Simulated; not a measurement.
# NaY2B2: one candidate structure, part 3 of 3

Where does NaY2B2 go from the start given, LiCu2P2 type (I4/mmm, No. 139)?

DFT PBE, scalar-relativistic, plane waves, PAW. The steps go on from the part before.

## 4. The relaxation (candidate A)

File input.yaml:

```yaml
crystal:
  lattice:
    - [-2.4980719493, 2.4980719493, 3.9217973927]
    - [2.4980719493, -2.4980719493, 3.9217973927]
    - [2.4980719493, 2.4980719493, -3.9217973927]
  atoms:
    - { symbol: Na, position: [0.0, 0.0, 0.0] }
    - { symbol: "Y", position: [0.75, 0.25, 0.5] }
    - { symbol: "Y", position: [0.25, 0.75, 0.5] }
    - { symbol: B, position: [0.3964883262, 0.3964883262, 0.0] }
    - { symbol: B, position: [0.6035116738, 0.6035116738, 0.0] }
basis:
  ecutwfc: 420
kpoints:
  mp_grid: { grid: [10, 10, 10] }
hamiltonian:
  xc: pbe
scf:
  occupations: { method: gaussian, width: 0.1 }
output:
  forces: true
  stress: true
  eigenvalues: true
relax:
  adjacent_minimum: "off"
  f_tol: 0.01
  max_steps: 80
  cell: { stress_tol: 0.05 }
```

On the command line:

```console
$ dft run input.yaml --threads 1 --pin off --max-ram 2560MiB --backend cpu --events-out ev --progress --plain --runs-dir out
```

Standard output:

```text
Warning: RAYON_NUM_THREADS=1 ignored (pool sized by the plan → 1); use --threads N
Engine: dft, aarch64-unknown-linux-gnu
Pseudopotentials: kind: paw
Pseudopotential: Na, paw, valence charge 9, recommended cutoff 420 eV (normal), Na.paw
Pseudopotential: Y, paw, valence charge 11, recommended cutoff 420 eV (normal), Y.paw
Pseudopotential: B, paw, valence charge 3, recommended cutoff 420 eV (normal), B.paw
Functional definition: PBE
  parameter kappa = 0.804
  parameter beta = 0.06672455060314922
  exchange = pbe_x(kappa = kappa, mu = beta*pi^2/3)
  correlation = pbe_c(beta = beta)
Crystal: 5 atoms, lattice volume = 97.894 Å³
Basis set: ecut = 420 eV, 1929 PW (Γ), exchange–correlation on 72×72×72 points (8 copies of the dense FFT grid, shifted against one another)
Bands: 24, of which v1, the nominal top of the filled ones, is band 19 counted from 1 (18 counted from 0)
Symmetry: 16 space group operations
Space group: I4/mmm (ITA 139), of the structure as read, at distance tolerance 4.6e-5 Å
k-points: 102 of 1000
Non-local potential: Na, projectors of the file, l = 0: 3, l = 1: 2, l = 2: 1
Non-local potential: Y, projectors of the file, l = 0: 3, l = 1: 2, l = 2: 2, l = 3: 1
Non-local potential: B, projectors of the file, l = 0: 2, l = 1: 2, l = 2: 1
PAW form: soft (Blöchl's): semilocal exchange-correlation on the pseudo side does not see the compensation charge
PAW one-centre angular grid: Na, 110 points (default); XC on 64 Gauss nodes
PAW one-centre angular grid: Y, 590 points (default); XC on 64 Gauss nodes
PAW one-centre angular grid: B, 110 points (default); XC on 64 Gauss nodes
Initial density: superposition of atomic densities (neutral atoms: chi_scale 0, normalization atom), corrected by the library's trained network
Initial wavefunctions: pseudopotential atomic-orbital guess
Functional: x = pbe(κ = 0.804, μ = 0.2195149727645171), c = pbe(β = 0.06672455060314922)
SCF iter   1: F=—  HF=-9493.709188 eV  |F-HF|=—  |Δ(HF+E_count)|=         —  Δρ=6.53e-3  dr2=6.14e-2  ethr=1.77e-3  ⟨swp⟩=5.8  Hψ=10510  notcnv=0
preconditioner: auto → Kerker (q_TF=auto, 2.320 Å⁻¹)  [metal: Δε(μ)=0.006 eV  Ē_g=4.466 eV  σ=0.100 eV  W_gap=0.03  n_scr=14 (ndim 8)  ℏωp=13.5 eV  f_vac=0.000  D(μ)=4.94/eV (n_scr^D=58)]
SCF iter   2: F=—  HF=-9493.702048 eV  |F-HF|=—  |Δ(HF+E_count)|=   7.14e-3  Δρ=3.67e-3  dr2=1.85e-2  ethr=1.66e-4  ⟨swp⟩=1.0  Hψ=3264  notcnv=0
SCF iter   3: F=—  HF=-9493.700163 eV  |F-HF|=—  |Δ(HF+E_count)|=   1.89e-3  Δρ=8.08e-4  dr2=1.50e-3  ethr=5.01e-5  ⟨swp⟩=2.0  Hψ=2814  notcnv=0
SCF iter   4: F=—  HF=-9493.699905 eV  |F-HF|=—  |Δ(HF+E_count)|=   2.59e-4  Δρ=2.81e-4  dr2=1.44e-4  ethr=4.07e-6  ⟨swp⟩=2.0  Hψ=2902  notcnv=0
SCF iter   5: F=—  HF=-9493.699871 eV  |F-HF|=—  |Δ(HF+E_count)|=   3.39e-5  Δρ=1.14e-4  dr2=1.48e-5  ethr=3.90e-7  ⟨swp⟩=2.0  Hψ=4229  notcnv=0
SCF iter   6: F=—  HF=-9493.699864 eV  |F-HF|=—  |Δ(HF+E_count)|=   7.14e-6  Δρ=4.24e-5  dr2=1.40e-6  ethr=4.01e-8  ⟨swp⟩=2.0  Hψ=4218  notcnv=0
SCF iter   7: F=-9493.699864 eV  HF=-9493.699864 eV  |F-HF|=9.32e-9  |Δ(HF+E_count)|=   1.41e-7  Δρ=8.20e-6  dr2=6.01e-8  ethr=2.70e-10  ⟨swp⟩=5.6  Hψ=10444  notcnv=0
SCF 1 converged in 7 iterations: F = -9493.699864 eV  dr2 = 6.01e-8
relax step   1: F+E_penalty+E_count = -9493.69986371 eV  Δ(F+E_penalty+E_count) = +0.000e0 eV  max|allowed force component| = 4.909e-2 eV/Å  Δτ_max = 0.0000 Å  P = +0.051 GPa  Ω = 97.894 Å³  (7 SCF iters, dr2 threshold 1.00e-7 eV, accepted)
Crystal: 5 atoms, lattice volume = 98.173 Å³
Basis set: ecut = 420 eV, 1945 PW (Γ), exchange–correlation on 72×72×72 points (8 copies of the dense FFT grid, shifted against one another)
Initial density: handed on by an earlier stage of this run
Initial wavefunctions: those handed on with the density
iter 1 solved again at ethr=5.05e-7 eV; its pass at ethr=3.10e-3 eV (dr2=1.87e-4 eV) is discarded
SCF iter   1: F=—  HF=-9493.700252 eV  |F-HF|=—  |Δ(HF+E_count)|=         —  Δρ=3.23e-4  dr2=1.30e-4  ethr=5.05e-7  ⟨swp⟩=2.1  Hψ=13586  notcnv=0
preconditioner: auto → Kerker (q_TF=auto, 2.319 Å⁻¹)  [metal: Δε(μ)=0.005 eV  Ē_g=4.489 eV  σ=0.100 eV  W_gap=0.03  n_scr=14 (ndim 8)  ℏωp=13.5 eV  f_vac=0.000  D(μ)=5.06/eV (n_scr^D=58)]
SCF iter   2: F=—  HF=-9493.700237 eV  |F-HF|=—  |Δ(HF+E_count)|=   1.42e-5  Δρ=1.74e-4  dr2=3.25e-5  ethr=3.52e-7  ⟨swp⟩=2.0  Hψ=2796  notcnv=0
SCF iter   3: F=—  HF=-9493.700234 eV  |F-HF|=—  |Δ(HF+E_count)|=   3.34e-6  Δρ=5.26e-5  dr2=4.07e-6  ethr=8.78e-8  ⟨swp⟩=2.0  Hψ=2806  notcnv=0
SCF iter   4: F=—  HF=-9493.700233 eV  |F-HF|=—  |Δ(HF+E_count)|=   7.42e-7  Δρ=1.41e-5  dr2=1.56e-7  ethr=1.10e-8  ⟨swp⟩=2.0  Hψ=2982  notcnv=0
SCF iter   5: F=-9493.700233 eV  HF=-9493.700233 eV  |F-HF|=2.80e-8  |Δ(HF+E_count)|=   5.03e-9  Δρ=7.01e-6  dr2=2.61e-8  ethr=4.07e-10  ⟨swp⟩=4.9  Hψ=9852  notcnv=0
SCF 2 converged in 5 iterations: F = -9493.700233 eV  dr2 = 2.61e-8
relax step   2: F+E_penalty+E_count = -9493.70023327 eV  Δ(F+E_penalty+E_count) = -3.696e-4 eV  max|allowed force component| = 2.532e-2 eV/Å  Δτ_max = 0.0037 Å  P = -0.057 GPa  Ω = 98.173 Å³  energy of the carried Pulay correction = -8.083e-5 eV  (5 SCF iters, dr2 threshold 1.51e-7 eV, accepted)
Crystal: 5 atoms, lattice volume = 98.291 Å³
iter 1 solved again at ethr=4.52e-6 eV; its pass at ethr=3.10e-3 eV (dr2=1.67e-3 eV) is discarded
SCF iter   1: F=—  HF=-9493.701020 eV  |F-HF|=—  |Δ(HF+E_count)|=         —  Δρ=9.97e-4  dr2=1.61e-3  ethr=4.52e-6  ⟨swp⟩=2.0  Hψ=14536  notcnv=0
preconditioner: auto → Kerker (q_TF=auto, 2.318 Å⁻¹)  [metal: Δε(μ)=0.004 eV  Ē_g=4.495 eV  σ=0.100 eV  W_gap=0.02  n_scr=14 (ndim 8)  ℏωp=13.5 eV  f_vac=0.000  D(μ)=4.98/eV (n_scr^D=58)]
SCF iter   2: F=—  HF=-9493.700794 eV  |F-HF|=—  |Δ(HF+E_count)|=   2.26e-4  Δρ=4.87e-4  dr2=2.81e-4  ethr=4.35e-6  ⟨swp⟩=2.0  Hψ=2917  notcnv=0
SCF iter   3: F=—  HF=-9493.700767 eV  |F-HF|=—  |Δ(HF+E_count)|=   2.66e-5  Δρ=1.52e-4  dr2=2.80e-5  ethr=7.59e-7  ⟨swp⟩=2.0  Hψ=2905  notcnv=0
SCF iter   4: F=—  HF=-9493.700763 eV  |F-HF|=—  |Δ(HF+E_count)|=   4.75e-6  Δρ=2.78e-5  dr2=9.04e-7  ethr=7.57e-8  ⟨swp⟩=2.0  Hψ=2900  notcnv=0
SCF iter   5: F=—  HF=-9493.700763 eV  |F-HF|=—  |Δ(HF+E_count)|=   1.54e-8  Δρ=7.84e-6  dr2=5.86e-8  ethr=2.44e-9  ⟨swp⟩=2.0  Hψ=3815  notcnv=0
SCF iter   6: F=-9493.700763 eV  HF=-9493.700763 eV  |F-HF|=2.30e-9  |Δ(HF+E_count)|=   1.16e-8  Δρ=3.19e-6  dr2=7.79e-9  ethr=1.08e-10  ⟨swp⟩=4.8  Hψ=9664  notcnv=0
SCF 3 converged in 6 iterations: F = -9493.700763 eV  dr2 = 7.79e-9
relax step   3: F+E_penalty+E_count = -9493.70076261 eV  Δ(F+E_penalty+E_count) = -5.293e-4 eV  max|allowed force component| = 2.551e-2 eV/Å  Δτ_max = 0.0089 Å  P = +0.010 GPa  Ω = 98.291 Å³  energy of the carried Pulay correction = -1.149e-4 eV  (6 SCF iters, dr2 threshold 4.01e-8 eV, accepted)
Crystal: 5 atoms, lattice volume = 98.305 Å³
iter 1 solved again at ethr=4.59e-8 eV; its pass at ethr=3.10e-3 eV (dr2=1.70e-5 eV) is discarded
SCF iter   1: F=—  HF=-9493.700796 eV  |F-HF|=—  |Δ(HF+E_count)|=         —  Δρ=1.44e-4  dr2=2.18e-5  ethr=4.59e-8  ⟨swp⟩=2.2  Hψ=13579  notcnv=0
preconditioner: auto → Kerker (q_TF=auto, 2.318 Å⁻¹)  [metal: Δε(μ)=0.005 eV  Ē_g=4.487 eV  σ=0.100 eV  W_gap=0.03  n_scr=14 (ndim 8)  ℏωp=13.5 eV  f_vac=0.000  D(μ)=4.97/eV (n_scr^D=58)]
SCF iter   2: F=—  HF=-9493.700790 eV  |F-HF|=—  |Δ(HF+E_count)|=   6.38e-6  Δρ=7.50e-5  dr2=6.29e-6  ethr=4.59e-8  ⟨swp⟩=1.4  Hψ=2505  notcnv=0
SCF iter   3: F=—  HF=-9493.700788 eV  |F-HF|=—  |Δ(HF+E_count)|=   1.69e-6  Δρ=1.34e-5  dr2=2.96e-7  ethr=1.70e-8  ⟨swp⟩=2.0  Hψ=3013  notcnv=0
SCF iter   4: F=-9493.700788 eV  HF=-9493.700788 eV  |F-HF|=1.70e-8  |Δ(HF+E_count)|=   6.16e-8  Δρ=4.60e-6  dr2=3.78e-8  ethr=1.10e-10  ⟨swp⟩=5.1  Hψ=8345  notcnv=0
SCF 4 converged in 4 iterations: F = -9493.700788 eV  dr2 = 3.78e-8
relax step   4: F+E_penalty+E_count = -9493.70078802 eV  Δ(F+E_penalty+E_count) = -2.541e-5 eV  max|allowed force component| = 7.386e-3 eV/Å  Δτ_max = 0.0003 Å  P = +0.001 GPa  Ω = 98.305 Å³  energy of the carried Pulay correction = -1.191e-4 eV  (4 SCF iters, dr2 threshold 4.07e-8 eV, accepted)
Initial wavefunctions: pseudopotential atomic-orbital guess (no wavefunctions were taken with the density)
iter 1 solved again at ethr=4.34e-8 eV; its pass at ethr=3.10e-3 eV (dr2=1.61e-5 eV) is discarded
SCF iter   1: F=—  HF=-9493.700908 eV  |F-HF|=—  |Δ(HF+E_count)|=         —  Δρ=1.16e-4  dr2=4.12e-7  ethr=4.34e-8  ⟨swp⟩=3.6  Hψ=17677  notcnv=0
preconditioner: auto → Kerker (q_TF=auto, 2.318 Å⁻¹)  [metal: Δε(μ)=0.006 eV  Ē_g=4.487 eV  σ=0.100 eV  W_gap=0.03  n_scr=14 (ndim 8)  ℏωp=13.5 eV  f_vac=0.000  D(μ)=4.97/eV (n_scr^D=58)]
SCF iter   2: F=—  HF=-9493.700974 eV  |F-HF|=—  |Δ(HF+E_count)|=   6.59e-5  Δρ=5.86e-5  dr2=1.03e-7  ethr=1.11e-9  ⟨swp⟩=2.0  Hψ=3785  notcnv=0
SCF iter   3: F=—  HF=-9493.700998 eV  |F-HF|=—  |Δ(HF+E_count)|=   2.39e-5  Δρ=1.82e-6  dr2=1.79e-9  ethr=2.79e-10  ⟨swp⟩=2.0  Hψ=3806  notcnv=0
SCF iter   4: F=—  HF=-9493.700998 eV  |F-HF|=—  |Δ(HF+E_count)|=   1.24e-8  Δρ=6.81e-7  dr2=3.74e-10  ethr=4.83e-12  ⟨swp⟩=2.0  Hψ=3911  notcnv=0
SCF iter   5: F=-9493.700998 eV  HF=-9493.700998 eV  |F-HF|=3.64e-12  |Δ(HF+E_count)|=   1.53e-9  Δρ=1.28e-7  dr2=1.63e-11  ethr=1.00e-12  ⟨swp⟩=3.8  Hψ=10477  notcnv=0
SCF 5 converged in 5 iterations: F = -9493.700998 eV  dr2 = 1.63e-11
relax step   5: F+E_penalty+E_count = -9493.70099798 eV  Δ(F+E_penalty+E_count) = -2.100e-4 eV  max|allowed force component| = 7.729e-3 eV/Å  Δτ_max = 0.0000 Å  P = +0.004 GPa  Ω = 98.305 Å³  stress off target by 3.25e-2 GPa  SCF on the basis re-selected at this cell (its energy is not comparable with the rows above)  (5 SCF iters)
basis re-selected at this cell: Δ(F+E_penalty+E_count) = -2.100e-4 eV, ΔP = +0.003 GPa vs the last step (what re-selecting the basis moved, of the pressure what is left beyond the Pulay correction that the steps carried, after the strain that the cell walked since its last selection, with what the two solves' SCF thresholds leave and, on support functions, any second-order correction that the steps lacked; it is no measure of the basis error at this ecutwfc). This SCF's stress stands 3.25e-2 GPa from its target on what of the cell is left free (relax.cell.stress_tol is 5.00e-2 GPa) and its largest allowed force component is 7.73e-3 eV/Å (relax.f_tol is 1.00e-2 eV/Å): within both
SCF converged after 5 iterations
Free energy (F): -9493.700998 eV
Harris-Foulkes:  -9493.700998 eV  (|F-HF|=3.64e-12)
Internal energy: -9493.676129 eV  (E = F + TS)
E sigma→0 (E₀):  -9493.688563 eV
Entropy (-TS):   -0.024869 eV (-4.974 meV/atom)
Fermi energy:    8.880300 eV
--- Per-component energies (eV) ---
  E_band       = -413.452697
  E_kinetic    = 820.074380
  E_local      = -2495.654891  (includes V_loc(G=0)·N_el)
  E_nonlocal   = 241.214260
  E_hartree    = 846.859741
  E_xc         = -447.506614
  E_vxc        = -521.393353  (∫ρ·V_xc dr)
  E_paw        = -6070.907261  (= ΣΔE_a)
  E_vpaw       = -151.412671  (= ΣTr[D̂ρ^β])
  E_aug_tail   = -0.000034  (compensation charges beyond the density's cutoff)
  E_ewald      = -2387.755710
  E_smearing   = -0.024869  (= −TS)
  E_closure    = -0.000000  (closes the sum)
  Σ components = -9493.700998   (vs F -9493.700998, Δ=0.00e0)
--- Forces (eV/Å), atoms counted from 1 ---
  atom   1  Na    -0.00000000     0.00000000     0.00000000
  atom   2  Y      0.00000000     0.00000000     0.00000000
  atom   3  Y      0.00000000     0.00000000     0.00000000
  atom   4  B     -0.00000000    -0.00000000    -0.00772941
  atom   5  B      0.00000000    -0.00000000     0.00772941
  max |Σ_I F_I| component: 5.20e-18 eV/Å
--- Stress (GPa, compression-positive) ---
       -0.010434       0.000000      -0.000000
        0.000000      -0.010434      -0.000000
       -0.000000       0.000000       0.032530
  P = ⅓ Tr σ = 0.0039 GPa (0.039 kbar)
--- Band table (eV; the first three rows and the last of 102) ---
  k-point 0: bands = ["-43.9305", "-33.9617", "-33.8994", "-15.8866", "-15.8866", "-15.8677", "-14.1192", "-14.0848", "-14.0592", "-14.0592", "-13.7389", "-13.7389", "0.0794", "4.3967", "5.5752", "6.1893", "6.1893", "8.0564", "8.4637", "10.4075", "10.4075", "11.6229", "12.1052", "12.1052"]
  k-point 1: bands = ["-43.9305", "-33.9590", "-33.9021", "-15.8874", "-15.8863", "-15.8681", "-14.1224", "-14.0834", "-14.0621", "-14.0256", "-13.7785", "-13.7355", "0.1493", "4.4746", "5.3802", "6.2482", "6.3491", "8.2962", "8.5406", "10.0713", "10.2279", "11.4578", "11.6520", "11.8277"]
  k-point 2: bands = ["-43.9305", "-33.9519", "-33.9090", "-15.8897", "-15.8856", "-15.8692", "-14.1306", "-14.0832", "-14.0659", "-13.9365", "-13.8806", "-13.7268", "0.3296", "4.6840", "5.0759", "6.3993", "6.6889", "8.5379", "8.8703", "9.1934", "9.8697", "11.0846", "11.1092", "11.4773"]
  k-point 101: bands = ["-43.9305", "-33.9559", "-33.9050", "-15.8923", "-15.8923", "-15.8595", "-14.2189", "-14.0629", "-14.0629", "-14.0152", "-13.7336", "-13.7336", "0.6989", "3.3376", "5.8419", "6.9362", "6.9362", "8.8669", "8.8944", "9.3752", "9.3752", "9.6292", "11.1597", "11.1597"]
--- Relaxed structure (4 steps of the walk, 4 accepted, 1 SCFs on fresh bases) ---
  F+E_penalty+E_count = -9493.70099798 eV   max|allowed force component| = 7.729e-3 eV/Å   (the final SCF, on the basis selected at the relaxed cell)
  cell:  # Å, volume = 98.3055 Å³
    - [-2.486141342015271, 2.486141342015271, 3.9761802551916854]
    - [2.486141342015271, -2.486141342015271, 3.9761802551916854]
    - [2.486141342015271, 2.486141342015271, -3.9761802551916854]
  atoms:
    - { symbol: Na, position: [8.708345947922835e-20, 8.708345947922832e-20, -4.7462629022580013e-35] }
    - { symbol: Y, position: [0.7499999999999999, 0.24999999999999997, 0.49999999999999994] }
    - { symbol: Y, position: [0.24999999999999997, 0.7499999999999999, 0.49999999999999994] }
    - { symbol: B, position: [0.3981319111691667, 0.3981319111691667, 1.4558603881371405e-34] }
    - { symbol: B, position: [0.6018680888308332, 0.6018680888308332, 1.86268004286726e-34] }
```

Wall time 76 s (1 thread of Arm Neoverse V1, shared host); peak memory 0.49 GiB.

Step by step:

| step | E - E(step 1) (eV/cell) | largest force component (eV/Å) | pressure (GPa) | volume (Å³) |
| --- | --- | --- | --- | --- |
| 1 | 0.0000 | 0.0491 | 0.05 | 97.89 |
| 2 | -0.0004 | 0.0253 | -0.06 | 98.17 |
| 3 | -0.0009 | 0.0255 | 0.01 | 98.29 |
| 4 | -0.0009 | 0.0074 | 0.00 | 98.31 |
| 5 | -0.0011 | 0.0077 | 0.00 | 98.31 |

Step 1 is the start. Step 5 repeats the geometry before it on a plane-wave basis chosen anew for that cell, so its energy need not be comparable with the rows above.

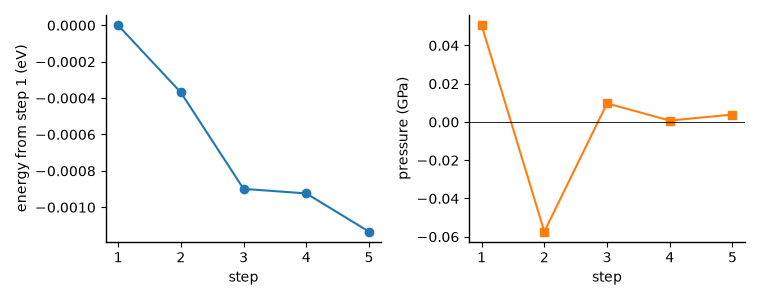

Energy and pressure along the relaxation.

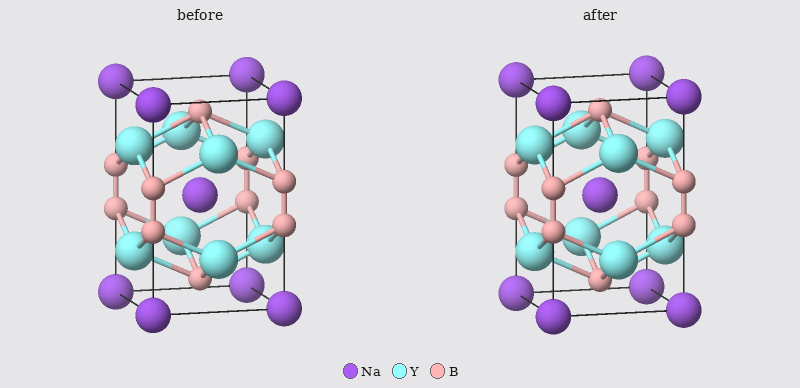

The structure before (left) and after (right) the relaxation, drawn at the same scale. The change is too small to see at this scale.

Lengths and angles in the start's conventional setting:

|  | before | after | change |
| --- | --- | --- | --- |
| a (Å) | 4.996 | 4.972 | -0.5 % |
| b (Å) | 4.996 | 4.972 | -0.5 % |
| c (Å) | 7.844 | 7.952 | +1.4 % |
| volume (Å³/atom) | 19.58 | 19.66 | +0.4 % |
| shortest distance (Å) | 1.624 | 1.620 | -0.2 % |
| space group (0.01 Å) | I4/mmm | I4/mmm | same |

Forces and stress were held to the start's 16 operations: a distortion of lower symmetry was not tested.

## 5. Variant: xc_grid 1, ecutrho_ratio 8

File input.yaml:

```yaml
crystal:
  lattice:
    - [-2.486141342, 2.486141342, 3.9761802552]
    - [2.486141342, -2.486141342, 3.9761802552]
    - [2.486141342, 2.486141342, -3.9761802552]
  atoms:
    - { symbol: Na, position: [0.0, 0.0, 0.0] }
    - { symbol: "Y", position: [0.75, 0.25, 0.5] }
    - { symbol: "Y", position: [0.25, 0.75, 0.5] }
    - { symbol: B, position: [0.3981319112, 0.3981319112, 0.0] }
    - { symbol: B, position: [0.6018680888, 0.6018680888, 0.0] }
basis:
  ecutwfc: 420
  xc_grid: 1
  ecutrho_ratio: 8
kpoints:
  mp_grid: { grid: [10, 10, 10] }
hamiltonian:
  xc: pbe
scf:
  occupations: { method: gaussian, width: 0.1 }
output:
  forces: true
  eigenvalues: true
  stress: true
```

On the command line:

```console
$ dft run input.yaml --threads 1 --pin off --max-ram 2560MiB --backend cpu --events-out ev --progress --plain --runs-dir out
```

Standard output (excerpt; [...] marks lines left out):

```text
Warning: RAYON_NUM_THREADS=1 ignored (pool sized by the plan → 1); use --threads N
[...]
[... 5 set-up lines as earlier in the session ...]
[...]
Crystal: 5 atoms, lattice volume = 98.305 Å³
[...]
  atom   2  Y     -0.00000000    -0.00000000     0.00000000
  atom   3  Y     -0.00000000     0.00000000     0.00000000
  atom   4  B      0.00000000     0.00000000    -0.00760519
  atom   5  B      0.00000000     0.00000000     0.00760519
[...]
--- Stress (GPa, compression-positive) ---
       -0.010328       0.000000       0.000000
        0.000000      -0.010328      -0.000000
        0.000000       0.000000       0.032335
  P = ⅓ Tr σ = 0.0039 GPa (0.039 kbar)
--- Band table (eV; the first three rows and the last of 102) ---
[... band rows left out ...]
[...]
```

It took 15 s on 1 thread of Arm Neoverse V1, shared host; peak memory 0.53 GiB.

| run | ending | energy change | pressure (GPa) | gap (eV) | force (eV/Å) | cycles | time |
| --- | --- | --- | --- | --- | --- | --- | --- |
| step 4 | converged | 0 | 0.0 | 0.00 | 0.01 | - | 76 s |
| variant | converged | 0.0 meV/atom | 0.0 | 0.00 | 0.01 | 7 | 15 s |

Changing the numerical grids hardly moves the energy: 0.0 meV/atom.

## 6. Ranking

The summary covers parts 1 to 3.

Formation energies count from the elements, computed with the same settings in runs not shown here.

Rows marked E are candidates relaxed earlier by the same steps.

```
candidate                           start  space group at the end  atoms  volume (Å³/atom)  energy above the lowest (meV/atom)  gap on the mesh (eV)  formation energy (eV/atom)
        A  LiCu2P2 type (I4/mmm, No. 139)                  I4/mmm      5             19.66                                 0.0                  0.00                      +0.379
       E1    CaH2O2 type (P-3m1, No. 164)                   P-3m1      5             19.67                                 0.5                  0.00                      +0.379
```

**Reading.** A and E1 end within 0.5 meV/atom of each other, too close to rank at this accuracy. The ranking holds among these candidates alone. The lowest formation energy here, +0.38 eV/atom, is positive, so the elements lie lower than the structures tried; another structure of the compound can lie lower.
